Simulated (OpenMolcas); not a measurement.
Run report: C$_{3}$H$_{4}$AlF, excited-state calculation (part 1 of 2)

The run: excited-state calculation of C$_{3}$H$_{4}$AlF. Method and program: MC-PDFT (trevPBE)/ANO-S-VDZ (OpenMolcas 26.06).

The geometry comes from this level: PBE0-D4/def2-TZVP.

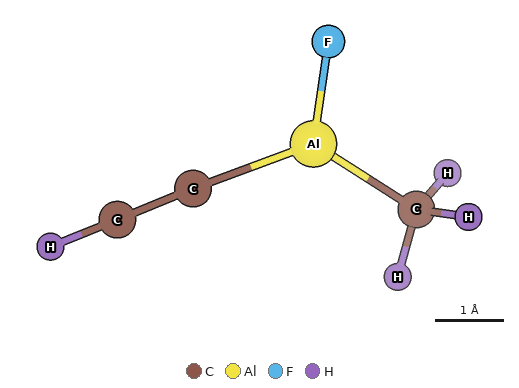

Fig. 1: The input geometry (ball-and-stick view, seen at a tilt). Sticks mark near contacts. Bond lengths as drawn: Al–C 1.90 to 1.93 Å, Al–F 1.65 Å, C–C 1.21 Å and C–H 1.07 to 1.09 Å.

## Input file
```
* C3H4AlF MC-PDFT

&GATEWAY
 Coord = mol.xyz
 Basis = ANO-S-VDZ
 Group = NoSym

&SEWARD
 GridInput
 Grid=UltraFine
 End of Grid

&RASSCF
 FileOrb = $CurrDir/step2.RasOrb
 Spin = 1
 Nactel = 4 0 0
 Inactive = 20
 Ras2 = 4
 CIRoot = 3 3 1
 OrbListing = Nothing
 OrbAppear = Compact
 XMSI

&MCPDFT
 KSDFT = T:revPBE
 MSPDFT
```

## File mol.xyz
```
9

C      0.214800     2.769900     0.344200
C      0.305500     1.631300    -0.055000
Al     0.406600    -0.178300    -0.626600
C     -0.438400    -1.662200     0.274100
F      1.286200    -0.460300    -1.993400
H      0.139200     3.776200     0.690400
H     -1.159600    -2.156900    -0.383600
H      0.298900    -2.419800     0.555700
H     -0.964600    -1.346100     1.177300
```

Launch command:
```bash
export MOLCAS_MEM=1860
pymolcas step13.inp > step13.log
```

## What the program printed
```
--- Start Module: gateway ---

                                              &GATEWAY

                       available to each process: 1.9 GB of memory, 1 thread

++    Symmetry information:
      ---------------------

                    Character Table for C1

                             E
                    a        1  x, y, xy, Rz, z, xz, Ry, yz, Rx, I
--

++    Basis set information:
      ----------------------

      Basis set label: C.ANO-S...3S2P.

      Electronic valence basis set:
      ------------------
      Associated Effective Charge   6.000000 au
      Associated Actual Charge      6.000000 au
      Nuclear Model: Point charge

      Shell  nPrim  nBasis  Cartesian Spherical Contaminant
         s      10       3        X
         p       6       2        X

      Basis set label: AL.ANO-S...4S3P.

      Electronic valence basis set:
      ------------------
      Associated Effective Charge  13.000000 au
      Associated Actual Charge     13.000000 au
      Nuclear Model: Point charge

      Shell  nPrim  nBasis  Cartesian Spherical Contaminant
         s      13       4        X
         p      10       3        X

      Basis set label: C.ANO-S...3S2P.

      Electronic valence basis set:
      ------------------
      Associated Effective Charge   6.000000 au
      Associated Actual Charge      6.000000 au
      Nuclear Model: Point charge

      Shell  nPrim  nBasis  Cartesian Spherical Contaminant
         s      10       3        X
         p       6       2        X

      Basis set label: F.ANO-S...3S2P.

      Electronic valence basis set:
      ------------------
      Associated Effective Charge   9.000000 au
      Associated Actual Charge      9.000000 au
      Nuclear Model: Point charge

      Shell  nPrim  nBasis  Cartesian Spherical Contaminant
         s      10       3        X
         p       6       2        X

      Basis set label: H.ANO-S...2S.

      Electronic valence basis set:
      ------------------
      Associated Effective Charge   1.000000 au
      Associated Actual Charge      1.000000 au
      Nuclear Model: Point charge

      Shell  nPrim  nBasis  Cartesian Spherical Contaminant
         s       7       2        X
--

++    Molecular structure info:
      -------------------------

                    ************************************************
                    **** Cartesian Coordinates / bohr, angstrom ****
                    ************************************************

     Center  Label                x              y              z                     x              y              z
        1      C1               0.405913       5.234352       0.650444              0.214800       2.769900       0.344200
        2      C2               0.577311       3.082710      -0.103935              0.305500       1.631300      -0.055000
        3      AL3              0.768363      -0.336938      -1.184102              0.406600      -0.178300      -0.626600
        4      C4              -0.828456      -3.141103       0.517974             -0.438400      -1.662200       0.274100
        5      F5               2.430566      -0.869841      -3.766980              1.286200      -0.460300      -1.993400
        6      H6               0.263050       7.135984       1.304667              0.139200       3.776200       0.690400
        7      H7              -2.191326      -4.075950      -0.724899             -1.159600      -2.156900      -0.383600
        8      H8               0.564839      -4.572759       1.050121              0.298900      -2.419800       0.555700
        9      H9              -1.822830      -2.543760       2.224775             -0.964600      -1.346100       1.177300

                    ***************************************
                    *    InterNuclear Distances / bohr    *
                    ***************************************

               1 C1            2 C2            3 AL3           4 C4            5 F5            6 H6
    1 C1       0.000000
    2 C2       2.286488        0.000000
    3 AL3      5.876751        3.591275        0.000000
    4 C4       8.466963        6.410835        3.648319        0.000000
    5 F5       7.802181        5.698694        3.117397        5.843003        0.000000
    6 H6       2.016090        4.302551        7.892647       10.364786        9.721777        0.000000
    7 H7       9.763143        7.700479        4.790703        2.067871        6.394942       11.655495
    8 H8       9.816539        7.741977        4.793261        2.067388        6.355863       11.715397
    9 H9       8.242867        6.545284        4.817134        2.063678        7.536213        9.944593

               7 H7            8 H8            9 H9
    7 H7       0.000000
    8 H8       3.315715        0.000000
    9 H9       3.344244        3.346283        0.000000

                    *******************************************
                    *    InterNuclear Distances / angstrom    *
                    *******************************************

               1 C1            2 C2            3 AL3           4 C4            5 F5            6 H6
    1 C1       0.000000
    2 C2       1.209957        0.000000
    3 AL3      3.109843        1.900421        0.000000
    4 C4       4.480524        3.392468        1.930607        0.000000
    5 F5       4.128736        3.015619        1.649655        3.091984        0.000000
    6 H6       1.066869        2.276812        4.176609        5.484808        5.144543        0.000000
    7 H7       5.166433        4.074918        2.535131        1.094270        3.384058        6.167822
    8 H8       5.194689        4.096878        2.536485        1.094014        3.363378        6.199521
    9 H9       4.361937        3.463615        2.549118        1.092051        3.987992        5.262452

               7 H7            8 H8            9 H9
    7 H7       0.000000
    8 H8       1.754601        0.000000
    9 H9       1.769698        1.770777        0.000000

                    **************************************
                    *    Valence Bond Angles / degree    *
                    **************************************
                          Atom centers                 Phi
                      2 C2       1 C1       6 H6       179.59
                      7 H7       4 C4       8 H8       106.61
                      7 H7       4 C4       9 H9       108.08
                      8 H8       4 C4       9 H9       108.20
--

            Nuclear Potential Energy            179.12500938 au

--- Stop Module: gateway /rc=_RC_ALL_IS_WELL_ ---

--- Start Module: seward ---

                                              &SEWARD

                       available to each process: 1.9 GB of memory, 1 thread

               SEWARD will generate:
                  Multipole Moment integrals up to order  2
                  Kinetic Energy integrals
                  Nuclear Attraction integrals (point charge)
                  One-Electron Hamiltonian integrals
                  Velocity integrals
                  Orbital angular momentum around (  0.7622   0.3768  -1.0098 )
                  Velocity quadrupole around (  0.7622   0.3768  -1.0098 )
                  Two-Electron Repulsion integrals

                   Integrals are discarded if absolute value <: 1.00E-14
                   Integral cutoff threshold is set to       <: 1.00E-16

            Nuclear Potential Energy            179.12500938 au

      Basis set specifications :
      Symmetry species         a
      Basis functions           57

--- Stop Module: seward /rc=_RC_ALL_IS_WELL_ ---
--- Module seward spent 2 seconds ---

--- Start Module: rasscf ---

                                              &RASSCF

                       available to each process: 1.9 GB of memory, 1 thread

      Header of the ONEINT file:
      --------------------------

      OrdInt status: non-squared

      Cartesian coordinates in angstrom:
      -----------------------------------------------------
      No.  Label        X            Y            Z
      -----------------------------------------------------
       1   C1         0.21480000   2.76990000   0.34420000
       2   C2         0.30550000   1.63130000  -0.05500000
       3   AL3        0.40660000  -0.17830000  -0.62660000
       4   C4        -0.43840000  -1.66220000   0.27410000
       5   F5         1.28620000  -0.46030000  -1.99340000
       6   H6         0.13920000   3.77620000   0.69040000
       7   H7        -1.15960000  -2.15690000  -0.38360000
       8   H8         0.29890000  -2.41980000   0.55570000
       9   H9        -0.96460000  -1.34610000   1.17730000
      -----------------------------------------------------
      Nuclear repulsion energy =  179.12500938

++    Wave function specifications:
      -----------------------------

      Number of closed shell electrons          40
      Number of electrons in active shells       4
      Max number of holes in RAS1 space          0
      Max nr of electrons in RAS3 space          0
      Number of inactive orbitals               20
      Number of active orbitals                  4
      Number of secondary orbitals              33
      Spin quantum number                      0.0
      State symmetry                             1
--

++    Orbital specifications:
      -----------------------

      Symmetry species                           1
                                                 a
      Frozen orbitals                            0
      Inactive orbitals                         20
      Active orbitals                            4
      RAS1 orbitals                              0
      RAS2 orbitals                              4
      RAS3 orbitals                              0
      Secondary orbitals                        33
      Deleted orbitals                           0
      Number of basis functions                 57
--

++    CI expansion specifications:
      ----------------------------

      Number of CSFs                            20
      Number of spin combinations               21
      Number of determinants                    36
      Number of root(s) required                 3
      Root chosen for geometry opt.              3
      CI roots used                              1     2     3
      weights                                0.333 0.333 0.333
      highest root included in the CI            3
      max. size of the explicit Hamiltonian     20
--

++    Optimization specifications:
      ----------------------------

      RASSCF algorithm: Conventional
      Maximum number of macro iterations       200
      Maximum number of SX iterations          100
      Threshold for RASSCF energy            1.000E-08
      Threshold for max MO rotation          1.000E-01
      Threshold for max BLB element          1.000E-04
      Level shift parameter                  5.000E-01
      Make Quasi-Newton update
--

      The MO-coefficients are taken from the file:
      step2.RasOrb
      Title: RASSCF average (pseudo-natural) orbitals

      Total molecular charge    0.00

      ************************************************************************************************************************
      *                                            Wave function control section                                             *
      ************************************************************************************************************************

                                         RASSCF iterations: Energy and convergence statistics
                                         ----------------------------------------------------

          iter iter root      energy       change     param      element    value   shift minimum  type update hh:mm:ss
 Nr of preliminary CI iterations:   1
        1   1    3    0  -457.15193031    0.00E+00  -9.33E-06   20  31 1 -2.72E-06   0.32   0.00    SX    NO    0:00:00
        2   1    3    0  -457.15193031   -1.40E-10   5.21E-06   20  28 1 -1.51E-06   0.32   0.00    SX    NO    0:00:00
        3   1    2    0  -457.15193031   -3.96E-11   3.10E-06   20  28 1 -9.61E-07   0.32   0.00    SX    NO    0:00:00
        4   1    2    0  -457.15193031   -1.67E-11   1.92E-06   20  28 1 -5.89E-07   0.32   0.00    SX    NO    0:00:00
      Convergence after  4 iterations
        5   1    2    0  -457.15193031   -6.48E-12   1.92E-06   20  28 1 -3.71E-07   0.32   0.00    SX    NO    0:00:00

 =======================================================================

           Do_Rotate.txt is found in scratch directory.
           Following properties are for XMS intermediate states.

 =======================================================================

      ************************************************************************************************************************
                                                      Wave function printout:
                       occupation of active orbitals, and spin coupling of open shells (u,d: Spin up or down)
      ************************************************************************************************************************

      Note: transformation to natural orbitals
      has been made, which may change the order of the CSFs.

      printout of CI-coefficients larger than  0.05 for root  1
      energy=    -457.321777
      conf/sym  1111     Coeff  Weight
             1  2200  -0.96872 0.93841
             8  2002   0.15031 0.02259
            10  udud   0.11510 0.01325
            12  0220   0.11760 0.01383
            15  uudd  -0.09746 0.00950

      printout of CI-coefficients larger than  0.05 for root  2
      energy=    -457.080731
      conf/sym  1111     Coeff  Weight
             2  2ud0   0.97495 0.95054
             5  u20d  -0.19459 0.03787
            16  u02d   0.10024 0.01005

      printout of CI-coefficients larger than  0.05 for root  3
      energy=    -457.053282
      conf/sym  1111     Coeff  Weight
             3  2u0d   0.55751 0.31082
             4  u2d0  -0.82364 0.67838
            18  0u2d  -0.10151 0.01030

      Natural orbitals and occupation numbers for root  1
      sym 1:   1.945496   1.928257   0.054242   0.072005

      Natural orbitals and occupation numbers for root  2
      sym 1:   1.949107   1.027845   0.972188   0.050860

      Natural orbitals and occupation numbers for root  3
      sym 1:   1.301291   1.678221   0.698849   0.321639

      ************************************************************************************************************************
      *                                                    Final results                                                     *
      ************************************************************************************************************************

++    Final optimization conditions:
      ------------------------------

      Average CI energy                            -457.15193031
      RASSCF energy for state  3                   -457.05328233
      Super-CI energy                                -0.00000000
      RASSCF energy change                           -0.00000000
      Max change in MO coefficients               3.142E-06
      Max non-diagonal density matrix element     1.917E-06
      Maximum BLB matrix element                 -3.713E-07
      (orbital pair  20,  28 in symmetry   1)
      Norm of electronic gradient            4.026E-02
--

      Final state energy(ies):
      ------------------------

::    RASSCF root number  1 Total energy:   -457.32177719
::    RASSCF root number  2 Total energy:   -457.08073141
::    RASSCF root number  3 Total energy:   -457.05328233
      Von Neumann Entropy (Root   1) =  0.40340

      Mulliken population analysis for root number:  1
      -----------------------------------------------

++    Molecular charges:
      ------------------

      Mulliken charges per centre
      ---------------------------

                C1      C2      AL3     C4      F5      H6      H7      H8      H9
      Total    6.1470  6.6529 11.6096  6.8589  9.7650  0.6280  0.7753  0.7748  0.7886

      N-E     -0.1470 -0.6529  1.3904 -0.8589 -0.7650  0.3720  0.2247  0.2252  0.2114

      Total electronic charge=   44.000000

      Total            charge=   -0.000000
--

      Expectation values of various properties for root number:  1
      -----------------------------------------------------------

++    Molecular properties:
      ---------------------
```

Cost: the OpenMolcas run behind this (9 atoms in its input) took 15 s (wall time) on one thread of Intel Xeon Platinum 8259CL (Skylake/Cascade Lake). The host was shared with other jobs, which can slow a run.
